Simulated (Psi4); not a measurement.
**C3H7NO (SMILES CN(C)C=O) at B3LYP/6-31G(d) (spherical functions)**

What is the vertical singlet–triplet gap of C3H7NO at B3LYP/6-31G* (spherical functions)? 

Program for the calculation: Psi4 1.11.

1 further run of the same task is left out (set aside as unsound or not needed).

## (1) Starting point

C3H7NO: 12 atoms, total charge 0, spin state singlet. As SMILES, `CN(C)C=O`. Geometry: relaxed at PBE0-D4/def2-TZVP. This is one conformer, not always the lowest.

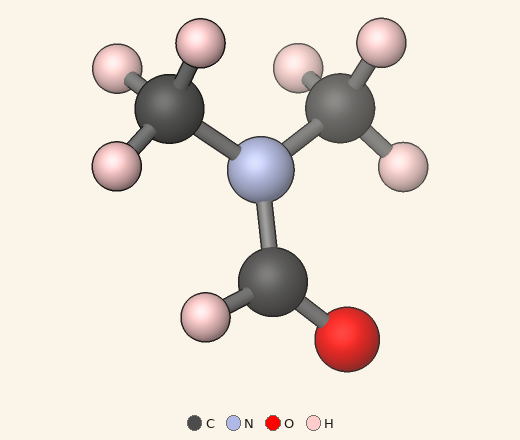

Viewed from a chosen angle; carbon dark grey, nitrogen light blue, oxygen red, hydrogen pink.

## (2) Energy and gradient at B3LYP/6-31G(d) (spherical functions)

c3h7no_ase.py

```python
import numpy as np
from ase.calculators.psi4 import Psi4
from ase import Atoms

a = Atoms(['C', 'N', 'C', 'C', 'O', 'H', 'H', 'H', 'H', 'H', 'H', 'H'], positions=[
    [-1.241570, -0.325000, 0.464820],
    [0.012870, 0.145170, -0.061240],
    [1.140280, -0.742280, -0.008870],
    [0.110330, 1.387660, -0.586990],
    [-0.789600, 2.192680, -0.668500],
    [-1.979020, 0.466830, 0.346660],
    [-1.146260, -0.577460, 1.525860],
    [-1.577290, -1.217370, -0.073320],
    [1.375440, -1.021620, 1.023860],
    [2.013580, -0.250280, -0.439540],
    [0.947230, -1.660410, -0.574230],
    [1.134020, 1.602090, -0.948530],
])
calc = Psi4(atoms=a, method='b3lyp', basis='6-31G*', memory='1600MB', num_threads=1, charge=0, multiplicity=1, label='psi4-calc', reference='rks')
calc.psi4.set_options({'puream': True, 'e_convergence': 1e-09, 'd_convergence': 1e-08, 'scf_type': 'pk', 'dft_radial_points': 99, 'dft_spherical_points': 590})
a.calc = calc

forces = a.get_forces()
print(f'energy: {a.get_potential_energy():.6f} eV')
print('forces / eV A^-1')
print(np.round(forces, 5))
```

Launch:

```console
$ python c3h7no_ase.py
```

psi4-calc.dat:

```text
[...]
  Running in c1 symmetry.
[...]
  Nuclear repulsion =  182.588957340641258
[...]
  Multiplicity = 1
[...]
  Nalpha       = 20
  Nbeta        = 20
[...]
    Number of basis functions: 84
[...]
   @RKS iter   1:  -248.19764590148984   -2.17189e-01   9.55357e-03 DIIS/ADIIS
[...]
   @RKS iter  12:  -248.50691961970219   -1.56319e-12   8.46736e-09 DIIS
[...]
    Orbital Energies [Eh]
    ---------------------
    Doubly Occupied:
       1A    -19.105808     2A    -14.363184     3A    -10.271372
       4A    -10.221853     5A    -10.208160     6A     -1.033070
       7A     -0.944793     8A     -0.737708     9A     -0.704985
      10A     -0.570983    11A     -0.518608    12A     -0.483061
      13A     -0.467388    14A     -0.414342    15A     -0.412469
      16A     -0.401458    17A     -0.388009    18A     -0.374827
      19A     -0.250263    20A     -0.242292
[...]
  @RKS Final Energy:  -248.50691961970219
   => Energetics <=
    Nuclear Repulsion Energy =            182.5889573406412580
    One-Electron Energy =                -697.9266392568388255
    Two-Electron Energy =                 294.7135736042098415
    DFT Exchange-Correlation Energy =     -27.8828113077144906
    Empirical Dispersion Energy =           0.0000000000000000
    VV10 Nonlocal Energy =                  0.0000000000000000
    Total Energy =                       -248.5069196197021881
[...]
 Multipole Moments:
 ------------------------------------------------------------------------------------
     Multipole            Electronic (a.u.)      Nuclear  (a.u.)        Total (a.u.)
 ------------------------------------------------------------------------------------
 L = 1.  Multiply by 2.5417464519 to convert [e a0] to [Debye]
 Dipole X            :         -1.0718082            1.7552375            0.6834293
 Dipole Y            :          4.6409079           -5.9206614           -1.2797536
 Dipole Z            :         -1.5748826            1.9050921            0.3302096
 Magnitude           :                                                    1.4879124
[...]
  -Total Gradient:
     Atom            X                  Y                   Z
    ------   -----------------  -----------------  -----------------
       1        0.005828639579     0.001633779141    -0.002234526545
       2       -0.001098513252     0.004174344587    -0.001382898710
       3       -0.004535984416     0.003857406381    -0.000344501554
       4       -0.010681168614    -0.001245962251     0.003371983910
       5        0.012702070074    -0.012341295424     0.001541567017
       6        0.000968323601    -0.001171623139     0.000209956647
       7        0.000167398620     0.000779925919    -0.002282893250
       8        0.001008190986     0.002040562515     0.000847626151
       9       -0.000829084336     0.000956378028    -0.002075122258
      10       -0.001943833864    -0.000475219288     0.000713268266
      11        0.000017482672     0.002215456826     0.001036475699
      12       -0.001603435956    -0.000426252557     0.000600023216
[...]
```

Standard output:

```text
energy: -6762.217719 eV
forces / eV A^-1
[[-0.29972 -0.08401  0.1149 ]
 [ 0.05649 -0.21465  0.07111]
 [ 0.23325 -0.19836  0.01771]
 [ 0.54925  0.06407 -0.17339]
 [-0.65317  0.63461 -0.07927]
 [-0.04979  0.06025 -0.0108 ]
 [-0.00861 -0.04011  0.11739]
 [-0.05184 -0.10493 -0.04359]
 [ 0.04263 -0.04918  0.10671]
 [ 0.09996  0.02444 -0.03668]
 [-0.0009  -0.11392 -0.0533 ]
 [ 0.08245  0.02192 -0.03085]]
```

Run time: 35 s. Hardware: 1 thread of Intel Xeon Platinum 8375C at 2.90GHz (Ice Lake), shared host; peak memory 1.1 GiB.

## (3) The triplet at the same level

c3h7no.xyz

```xyz
12
C3H7NO
C     -1.241570    -0.325000     0.464820
N      0.012870     0.145170    -0.061240
C      1.140280    -0.742280    -0.008870
C      0.110330     1.387660    -0.586990
O     -0.789600     2.192680    -0.668500
H     -1.979020     0.466830     0.346660
H     -1.146260    -0.577460     1.525860
H     -1.577290    -1.217370    -0.073320
H      1.375440    -1.021620     1.023860
H      2.013580    -0.250280    -0.439540
H      0.947230    -1.660410    -0.574230
H      1.134020     1.602090    -0.948530
```

run.py

```python
import psi4

psi4.set_memory(1600000000)
psi4.set_num_threads(1)
psi4.set_output_file('psi4.out', False)

with open('c3h7no.xyz') as f:
    atoms = ''.join(f.readlines()[2:])
mol = psi4.geometry('0 3\n' + atoms + 'symmetry c1')

psi4.set_options({
    'basis': '6-31G*',
    'reference': 'uks',
    'puream': True,
    'e_convergence': 1e-09,
    'd_convergence': 1e-08,
    'scf_type': 'pk',
    'dft_radial_points': 99,
    'dft_spherical_points': 590,
    'maxiter': 100,
})

e, wfn = psi4.gradient('b3lyp', molecule=mol, return_wfn=True)
print('gradient / Eh bohr^-1')
print(e.np.round(6))
print(f'energy = {wfn.energy():.10f} Eh')
```

Launch:

```console
$ python run.py
```

psi4.out:

```text
[...]
  Running in c1 symmetry.
[...]
  Nuclear repulsion =  182.588957340641258
[...]
  Multiplicity = 3
[...]
  Nalpha       = 21
  Nbeta        = 19
[...]
    Number of basis functions: 84
[...]
   @UKS iter   1:  -247.98415435441959   -3.69711e-03   9.35097e-03 ADIIS/DIIS
[...]
   @UKS iter  21:  -248.31356397225963   -8.52651e-13   1.59610e-09 DIIS
[...]
   @S^2 Observed:                2.006809448E+00
[...]
  @UKS Final Energy:  -248.31356397225963
   => Energetics <=
    Nuclear Repulsion Energy =            182.5889573406412580
    One-Electron Energy =                -697.6655555802308299
    Two-Electron Energy =                 294.6651187927687943
    DFT Exchange-Correlation Energy =     -27.9020845254388981
    Empirical Dispersion Energy =           0.0000000000000000
    VV10 Nonlocal Energy =                  0.0000000000000000
    Total Energy =                       -248.3135639722596579
[...]
 Multipole Moments:
 ------------------------------------------------------------------------------------
     Multipole            Electronic (a.u.)      Nuclear  (a.u.)        Total (a.u.)
 ------------------------------------------------------------------------------------
 L = 1.  Multiply by 2.5417464519 to convert [e a0] to [Debye]
 Dipole X            :         -1.3198475            1.7552375            0.4353900
 Dipole Y            :          4.0580322           -5.9206614           -1.8626293
 Dipole Z            :         -1.2739914            1.9050921            0.6311007
 Magnitude           :                                                    2.0142593
[...]
  -Total Gradient:
     Atom            X                  Y                   Z
    ------   -----------------  -----------------  -----------------
       1        0.001500355985    -0.001772156008     0.000187394986
       2        0.025096525635     0.077894057035    -0.037908374580
       3       -0.003478547605    -0.003651667403     0.002259944844
       4       -0.177044579005     0.022446293593     0.038650347323
       5        0.145181332646    -0.102483303133     0.002085326635
       6        0.000002055357    -0.001923629771     0.000787368939
       7       -0.000483848041     0.002108267301    -0.003651349221
       8        0.000742772942     0.004055148531     0.001150760918
       9        0.001295538748     0.000933800662    -0.003154050298
      10        0.000221542292    -0.001479664297     0.000527382578
      11        0.002423637182     0.002523644509     0.000835881536
      12        0.004542898241     0.001346270555    -0.001769393455
[...]
```

Standard output:

```text
gradient / Eh bohr^-1
[[ 1.50000e-03 -1.77200e-03  1.87000e-04]
 [ 2.50970e-02  7.78940e-02 -3.79080e-02]
 [-3.47900e-03 -3.65200e-03  2.26000e-03]
 [-1.77045e-01  2.24460e-02  3.86500e-02]
 [ 1.45181e-01 -1.02483e-01  2.08500e-03]
 [ 2.00000e-06 -1.92400e-03  7.87000e-04]
 [-4.84000e-04  2.10800e-03 -3.65100e-03]
 [ 7.43000e-04  4.05500e-03  1.15100e-03]
 [ 1.29600e-03  9.34000e-04 -3.15400e-03]
 [ 2.22000e-04 -1.48000e-03  5.27000e-04]
 [ 2.42400e-03  2.52400e-03  8.36000e-04]
 [ 4.54300e-03  1.34600e-03 -1.76900e-03]]
energy = -248.3135639723 Eh
```

Wall time 79 s (1 thread of Intel Xeon Platinum 8375C at 2.90GHz (Ice Lake), shared host); peak memory 1 GiB.

## (4) What came out

Level: B3LYP/6-31G* (spherical functions).

```
                                        quantity          value
                           singlet: total energy  -248.50692 Eh
                          singlet: dipole moment         3.78 D
                            singlet: HOMO energy       -6.59 eV
                            singlet: LUMO energy        0.99 eV
                          singlet: HOMO–LUMO gap        7.58 eV
               singlet: largest force on an atom     0.914 eV/Å
                           triplet: total energy  -248.31356 Eh
                          triplet: dipole moment         5.12 D
     triplet: HOMO energy (highest over α and β)       -1.23 eV
                                   triplet: ⟨S²⟩          2.007
               triplet: largest force on an atom     9.390 eV/Å
vertical energy of the triplet above the singlet       5.261 eV
```

In words: At this shape the triplet lies 5.26 eV (121 kcal/mol) above the singlet. The largest force (singlet) is 0.91 eV/Å: the shape isn't a stationary point for this species at this level.
